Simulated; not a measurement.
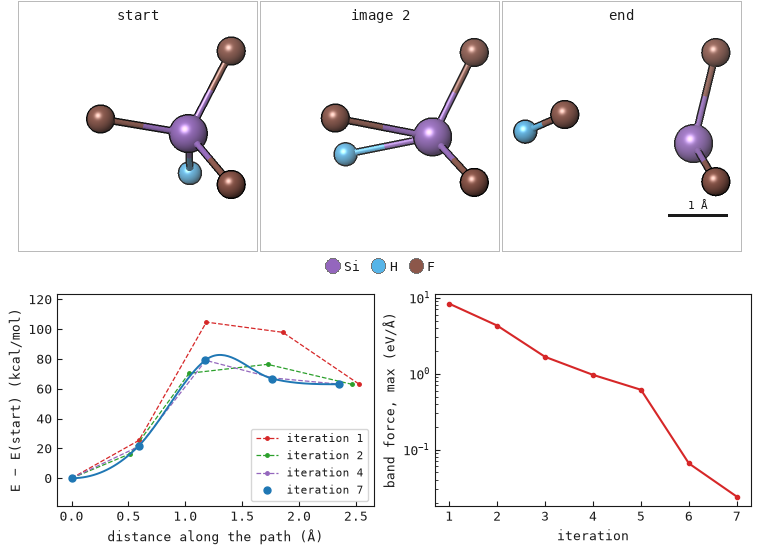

A search for the minimum-energy path of SiHF$_{3}$ by the nudged elastic band. Images are numbered from 0 (start) to 4 (end). The plot follows the band through its iterations. A ball-and-stick model, seen at a tilt.

All numbers below come from RKS B3LYP-D4/def2-SVP. Set-up: 3 movable images; no climbing image; force threshold 0.05 eV/Å; iteration limit 60; starting path through a guess of the saddle point.

Q: Judge this run.

A: The run is converged, with reservations. The band converged in 7 iterations. The largest component of the band force went from 8.3 to 0.024 eV/Å. No image climbed, so unless symmetry puts the highest image on the saddle point, the true maximum along this path can be higher. So few images resolve the path coarsely. The first iteration put the highest image at 104.7 kcal/mol. The highest point, image 2, lies 79.2 kcal/mol above the start and 16.2 kcal/mol above the end; the end is at +63.1 kcal/mol relative to the start.

The run took 20 s on 1 thread of Intel(R) Xeon(R) 6975P-C (Granite Rapids), on a shared host, peak memory 0.14 GiB.
